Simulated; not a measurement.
# Phonons of CaSe

A single layer of CaSe with a square cell, 3.1 Å from its lowest to its highest nuclei; a = 4.065 Å in the plane. Frequencies computed with PBEsol from force constants that density-functional perturbation theory gave on 4 × 4 × 1 wavevectors (a plane-wave cutoff of 420 eV and 8 × 8 × 1 k-points). The density of states is smoothed a little.

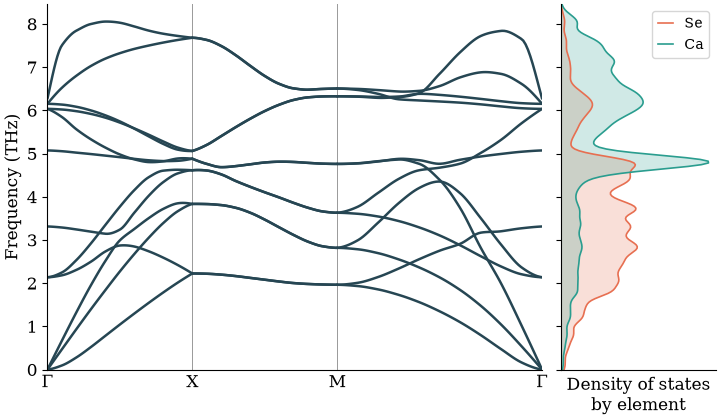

In the lowest 30 % of the frequency range Se has 74 % of the density of states, in the highest quarter Ca has 82 %. The density of states peaks near 4.80 THz; half of all modes lie below 4.59 THz. The zero-point energy comes to 28 meV per atom.

The run (DFPT phonons, PBEsol, CaSe, 4 atoms, k-mesh 8×8×1, cutoff 420 eV, q-mesh 4×4×1) took 14 min on 4 threads of Arm Neoverse V2, shared host.
